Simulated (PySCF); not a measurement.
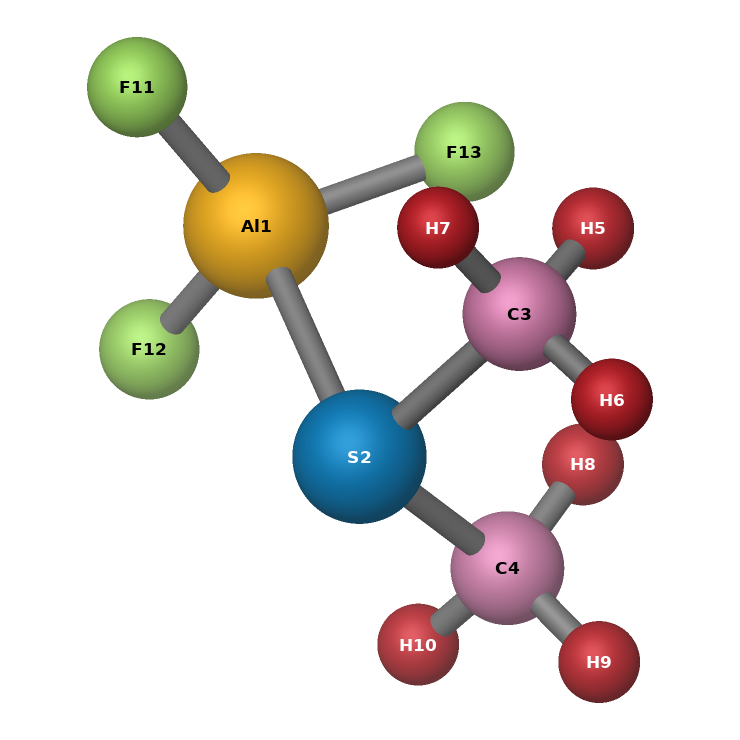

The computed structure is the end point of a PBE0-D3(BJ)/def2-SVP optimisation. No frequency run is at hand to confirm it as a minimum. Method: B3LYP/pcJ-1 indirect spin-spin coupling, non-relativistic, gas phase (PySCF 2.14.0). Isotopes: 27Al, 13C, 19F, 1H, 33S.

Give the spin–spin coupling constants of these pairs, with the number of bonds between them: Al1/F12, Al1/F11, Al1/F13, S2/F11, S2/F13, S2/F12, F11/F13, F11/F12, F12/F13, C3/F13, C4/F13.

```json
{"pair": "Al1, F12", "bonds apart": "1", "J (Hz)": "−196.5"}
{"pair": "Al1, F11", "bonds apart": "1", "J (Hz)": "−197.2"}
{"pair": "Al1, F13", "bonds apart": "1", "J (Hz)": "−181.5"}
{"pair": "S2, F11", "bonds apart": "2", "J (Hz)": "5.3"}
{"pair": "S2, F13", "bonds apart": "2", "J (Hz)": "0.7"}
{"pair": "S2, F12", "bonds apart": "2", "J (Hz)": "4.9"}
{"pair": "F11, F13", "bonds apart": "2", "J (Hz)": "−93.5"}
{"pair": "F11, F12", "bonds apart": "2", "J (Hz)": "−87.3"}
{"pair": "F12, F13", "bonds apart": "2", "J (Hz)": "−93.5"}
{"pair": "C3, F13", "bonds apart": "3", "J (Hz)": "7.2"}
{"pair": "C4, F13", "bonds apart": "3", "J (Hz)": "4.8"}
```

Density functionals are unreliable for couplings to fluorine, so those rows may be far off.

The B3LYP/pcJ-1 indirect spin-spin coupling run behind this (13 atoms in its input) took 1.8 min on one thread of Intel Xeon at 2.7 GHz, with a peak memory of 1 GiB. The host was shared, so the time is rough.
